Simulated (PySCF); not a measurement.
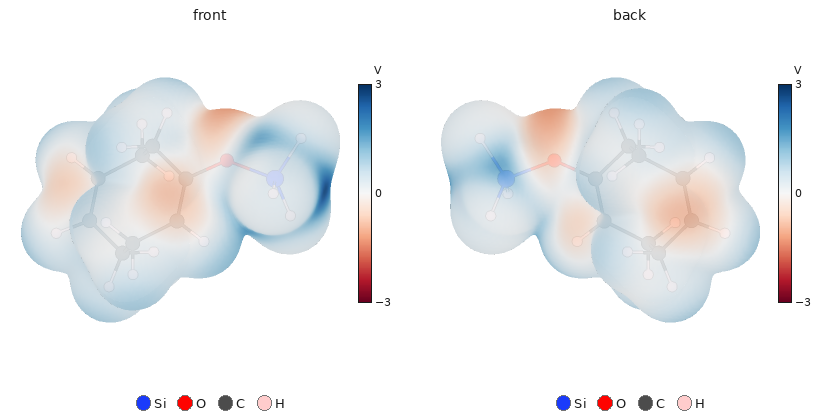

Figure 1: C$_{8}$H$_{14}$OSi (SMILES [SiH3]O/C1=C/CC/C=C\CC1). The molecular electrostatic potential painted on the density surface at 0.004 e/bohr³, seen from the front and from behind; the colour scale runs from red (negative) to blue (positive).

Geometry: GFN2-xTB.

Level of theory: PBE0/pcSseg-1, SCF density, gas phase, non-relativistic (PySCF 2.14.0).

| atom | x (Å) | y (Å) | z (Å) |
| --- | --- | --- | --- |
| Si | 3.6381 | 0.0378 | -0.4163 |
| O | 2.2248 | 0.7785 | -0.1278 |
| C | 1.0017 | 0.3722 | 0.2974 |
| C | 0.7343 | -0.8893 | 0.6158 |
| C | -0.6062 | -1.4007 | 1.0481 |
| C | -1.6101 | -1.4834 | -0.1283 |
| C | -2.5985 | -0.3561 | -0.1034 |
| C | -2.3320 | 0.9050 | -0.4076 |
| C | -0.9956 | 1.4326 | -0.8390 |
| C | 0.0089 | 1.5029 | 0.3339 |
| H | 4.1814 | -0.5646 | 0.8034 |
| H | 3.4961 | -1.0057 | -1.4355 |
| H | 4.4055 | 1.1818 | -0.8833 |
| H | 1.5268 | -1.6183 | 0.5212 |
| H | -0.4738 | -2.3937 | 1.4786 |
| H | -1.0262 | -0.7564 | 1.8249 |
| H | -1.0506 | -1.4686 | -1.0669 |
| H | -2.1504 | -2.4297 | -0.0780 |
| H | -3.5983 | -0.6158 | 0.2191 |
| H | -3.1208 | 1.6412 | -0.3259 |
| H | -0.5770 | 0.7962 | -1.6226 |
| H | -1.1280 | 2.4308 | -1.2577 |
| H | 0.5753 | 2.4336 | 0.2778 |
| H | -0.5370 | 1.4896 | 1.2796 |

### Which sites attract a positive test charge, and which a negative one?

A positive charge is drawn to the negative regions and a negative charge to the positive ones. The most negative region (about −1.1 V, or −25 kcal/mol for a unit charge) lies over O2, the most positive (about +2.3 V, or +53 kcal/mol for a unit charge) over Si1. O2 is a likely acceptor of a hydrogen bond.

### What dipole moment does the calculation give?

Its dipole moment is 0.42 D.

The PBE0/pcSseg-1 NMR shielding run behind this (24 atoms in its input) needed 2.2 min (wall time) on one thread (processor not recorded).
